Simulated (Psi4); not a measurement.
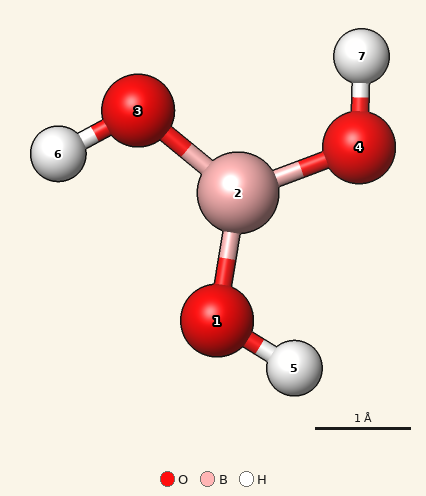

*The structure (ball-and-stick view, seen on its broad side; atoms are numbered from 1 in the order of the input).*

**BH3O3: energy and gradient calculation**

- system: BH3O3, multiplicity 3
- method: BLYP/def2-SVPD, UKS (Psi4 1.11)

The run did not end well. The geometry is that of the parent species in another charge or spin state. The geometry comes from this level: PBE0-D4/def2-TZVP.

The input (job.py):
```python
import psi4

psi4.set_memory('2200 MB')
psi4.set_num_threads(1)
psi4.set_output_file('run.log', False)

with open('bh3o3.xyz') as f:
    atoms = ''.join(f.readlines()[2:])
mol = psi4.geometry('0 3\n' + atoms + 'symmetry c1')

psi4.set_options({
    'reference': 'uks',
    'puream': True,
    'e_convergence': 1e-09,
    'd_convergence': 1e-06,
    'scf_type': 'pk',
    'dft_radial_points': 99,
    'dft_spherical_points': 590,
    'maxiter': 150,
    'damping_percentage': 30,
    'guess': 'sap',
})

e_tot, wfn = psi4.gradient("blyp/def2-SVPD", return_wfn=True)
psi4.oeprop(wfn, "LOWDIN_CHARGES", "QUADRUPOLE", "WIBERG_LOWDIN_INDICES", title="BLYP")
print('gradient / Eh bohr^-1')
print(e_tot.np.round(6))
print(f'energy = {wfn.energy():.10f} Eh')
```

File bh3o3.xyz:
```
7
BH3O3
O     -1.329950    -0.251650     0.184550
B      0.000000     0.000000    -0.000010
O      0.430260     1.279290    -0.210830
O      0.899670    -1.027640     0.026210
H     -1.506600    -1.184610     0.322580
H     -0.292710     1.910130    -0.207270
H      1.799320    -0.725540    -0.115220
```

Hardware: 1 thread of Intel Xeon @ 2.50GHz (Skylake/Cascade Lake), 96 GiB of memory available, shared host.

Run as:
```bash
python job.py
```

Output:
```
h
    h
    h

    -----------------------------------------------------------------------

    Memory:     2.0 GiB
    Threads:    1
                ecpint, einsums, f̶o̶r̶t̶e̶, gauxc, gcp, g̶d̶m̶a̶, geometric, g̶p̶u̶_̶d̶f̶c̶c̶,
                i̶n̶t̶e̶g̶r̶a̶t̶o̶r̶x̶x̶, i̶p̶i̶, libefp, m̶d̶i̶, m̶p̶2̶d̶, m̶r̶c̶c̶, ooo,
                o̶p̶e̶n̶f̶e̶r̶m̶i̶o̶n̶p̶s̶i̶4̶, pcmsolver, p̶s̶i̶4̶f̶o̶c̶k̶c̶i̶, p̶s̶i̶x̶a̶s̶,
                p̶y̶e̶i̶n̶s̶u̶m̶s̶, r̶e̶s̶p̶, s̶i̶m̶i̶n̶t̶, s̶n̶s̶m̶p̶2̶,
                v̶2̶r̶d̶m̶_̶c̶a̶s̶s̶c̶f̶

gradient() will perform analytic gradient computation.

   => Loading Basis Set <=

    Name: DEF2-SVPD
    Role: ORBITAL
    Keyword: BASIS

         ---------------------------------------------------------
                                   SCF
                              UKS Reference
                        1 Threads,   2098 MiB Core
         ---------------------------------------------------------

  ==> Geometry <==

    Molecular point group: c1
    Full point group: C1

    Geometry (in Angstrom), charge = 0, multiplicity = 3:

       Center              X                  Y                   Z               Mass
    ------------   -----------------  -----------------  -----------------  -----------------
         O           -1.329945004315    -0.251649674987     0.184568366306    15.994914619570
         B            0.000004995685     0.000000325013     0.000008366306    11.009305360000
         O            0.430264995685     1.279290325013    -0.210811633694    15.994914619570
         O            0.899674995685    -1.027639674987     0.026228366306    15.994914619570
         H           -1.506595004315    -1.184609674987     0.322598366306     1.007825032230
         H           -0.292705004315     1.910130325013    -0.207251633694     1.007825032230
         H            1.799324995685    -0.725539674987    -0.115201633694     1.007825032230

  Running in c1 symmetry.

  Rotational constants: A =      0.33392  B =      0.33392  C =      0.16696 [cm^-1]
  Rotational constants: A =  10010.81168  B =  10010.73689  C =   5005.38714 [MHz]
  Nuclear repulsion =  116.439590226249052

  Charge       = 0
  Multiplicity = 3
  Electrons    = 32
  Nalpha       = 17
  Nbeta        = 15

  ==> Algorithm <==

  SCF Algorithm Type is PK.
  DIIS enabled.
  MOM disabled.
  Fractional occupation disabled.
  Guess Type is SAP.
  Energy threshold   = 1.00e-09
  Density threshold  = 1.00e-06
  Integral threshold = 1.00e-12

  ==> Primary Basis <==

  Basis Set: DEF2-SVPD
    Blend: DEF2-SVPD
    Number of shells: 47
    Number of basis functions: 113
    Number of Cartesian functions: 121
    Spherical Harmonics?: true
    Max angular momentum: 2

  ==> DFT Potential <==

   => LibXC <=

    Version 7.1.2

   => Composite Functional: BLYP <=

    BLYP GGA Exchange-Correlation Functional

    Deriv               =              1
    GGA                 =           TRUE
    Meta                =          FALSE

    Exchange Hybrid     =          FALSE
    MP2 Hybrid          =          FALSE

   => Exchange Functionals <=

    1.0000     XC_GGA_X_B88

   => Correlation Functionals <=

    1.0000     XC_GGA_C_LYP

   => LibXC Density Thresholds  <==

    XC_GGA_C_LYP:  1.00E-14
    XC_GGA_X_B88:  1.00E-15

   => Molecular Quadrature <=

    Radial Scheme          =       TREUTLER
    Pruning Scheme         =           NONE
    Nuclear Scheme         =       TREUTLER

    Blocking Scheme        =         OCTREE
    BS radius alpha        =              1
    Pruning alpha          =              1
    Radial Points          =             99
    Spherical Points       =            590
    Total Points           =         392883
    Total Blocks           =           2844
    Max Points             =            256
    Max Functions          =            112
    Weights Tolerance      =       1.00E-15

  ==> Integral Setup <==

  Using in-core PK algorithm.
   Calculation information:
      Number of atoms:                   7
      Number of AO shells:              47
      Number of primitives:             77
      Number of atomic orbitals:       121
      Number of basis functions:       113

      Integral cutoff                 1.00e-12
      Number of threads:                 1

  Performing in-core PK
  Using 41492922 doubles for integral storage.
  We computed 630634 shell quartets total.
  Whereas there are 636756 unique shell quartets.

  ==> DiskJK: Disk-Based J/K Matrices <==

    J tasked:                  Yes
    K tasked:                   No
    wK tasked:                  No
    Memory [MiB]:             1243
    Schwarz Cutoff:          1E-12

  Cached 25.0% of DFT collocation blocks in 0.284 [GiB].

  Minimum eigenvalue in the overlap matrix is 2.6931708199E-04.
  Reciprocal condition number of the overlap matrix is 3.0562708656E-05.
    Using symmetric orthogonalization.

  ==> Pre-Iterations <==

  ==> SAP guess <==

   => Molecular Quadrature <=

    Radial Scheme          =       TREUTLER
    Pruning Scheme         =           NONE
    Nuclear Scheme         =       TREUTLER

    Blocking Scheme        =         OCTREE
    BS radius alpha        =              1
    Pruning alpha          =              1
    Radial Points          =             99
    Spherical Points       =            590
    Total Points           =         392883
    Total Blocks           =           2844
    Max Points             =            256
    Max Functions          =            112
    Weights Tolerance      =       1.00E-15

   -------------------------------------------------------
    Irrep   Nso     Nmo     Nalpha   Nbeta   Ndocc  Nsocc
   -------------------------------------------------------
     A        113     113      17      15      15       2
   -------------------------------------------------------
    Total     113     113      17      15      15       2
   -------------------------------------------------------

  ==> Iterations <==

                        Total Energy        Delta E     RMS |[F,P]|

   @UKS iter   1:  -251.14309925320072   -2.51143e+02   1.10962e-02 DIIS/ADIIS
   @UKS iter   2:  -246.24592363141934    4.89718e+00   2.62167e-02 DIIS/ADIIS/DAMP=30%
   @UKS iter   3:  -246.32740126682694   -8.14776e-02   7.30156e-03 DIIS/ADIIS/DAMP=30%
   @UKS iter   4:  -249.52924675762679   -3.20185e+00   9.45595e-03 DIIS/ADIIS/DAMP=30%
   @UKS iter   5:  -251.70103089202073   -2.17178e+00   4.60489e-03 DIIS/ADIIS/DAMP=30%
   @UKS iter   6:  -251.48260696992108    2.18424e-01   4.91421e-03 DIIS/ADIIS/DAMP=30%
   @UKS iter   7:  -251.71484754250369   -2.32241e-01   3.95266e-03 DIIS/ADIIS/DAMP=30%
   @UKS iter   8:  -251.81210851769572   -9.72610e-02   3.40648e-03 DIIS/ADIIS/DAMP=30%
   @UKS iter   9:  -251.84415169388527   -3.20432e-02   2.64730e-03 DIIS/ADIIS/DAMP=30%
   @UKS iter  10:  -251.89381454854811   -4.96629e-02   1.66056e-03 DIIS/ADIIS/DAMP=30%
[... 130 lines of further cycles ...]
   @UKS iter 141:  -251.98617633747310    4.68242e-03   2.36841e-03 DIIS/ADIIS/DAMP=30%
   @UKS iter 142:  -251.97709554700609    9.08079e-03   2.15033e-03 DIIS/ADIIS/DAMP=30%
   @UKS iter 143:  -251.98548227477090   -8.38673e-03   2.12013e-03 DIIS/ADIIS/DAMP=30%
   @UKS iter 144:  -252.00166660375083   -1.61843e-02   2.17011e-03 DIIS/ADIIS/DAMP=30%
   @UKS iter 145:  -251.98811968298210    1.35469e-02   2.17414e-03 DIIS/ADIIS/DAMP=30%
   @UKS iter 146:  -252.00115850344048   -1.30388e-02   2.30538e-03 DIIS/ADIIS/DAMP=30%
   @UKS iter 147:  -251.97433817683722    2.68203e-02   2.02440e-03 DIIS/ADIIS/DAMP=30%
   @UKS iter 148:  -251.98282737797092   -8.48920e-03   2.03084e-03 DIIS/ADIIS/DAMP=30%
   @UKS iter 149:  -252.00214954021877   -1.93222e-02   2.33317e-03 DIIS/ADIIS/DAMP=30%
   @UKS iter 150:  -251.96761503234157    3.45345e-02   2.53457e-03 DIIS/ADIIS/DAMP=30%

PsiException: Could not converge SCF iterations in 150 iterations.

  Failed to converge.
```

Standard output:
```
psi4.driver.p4util.exceptions.SCFConvergenceError: Could not converge SCF iterations in 150 iterations.
```

What the run reported:

```json
{"quantity": "outcome", "value": "not converged"}
{"quantity": "wall time", "value": "7.8 min"}
{"quantity": "peak memory", "value": "0.86 GiB"}
```

The run did not converge: “psi4.driver.p4util.exceptions.SCFConvergenceError: Could not converge SCF iterations in 150 iterations.” Its last values are not results.
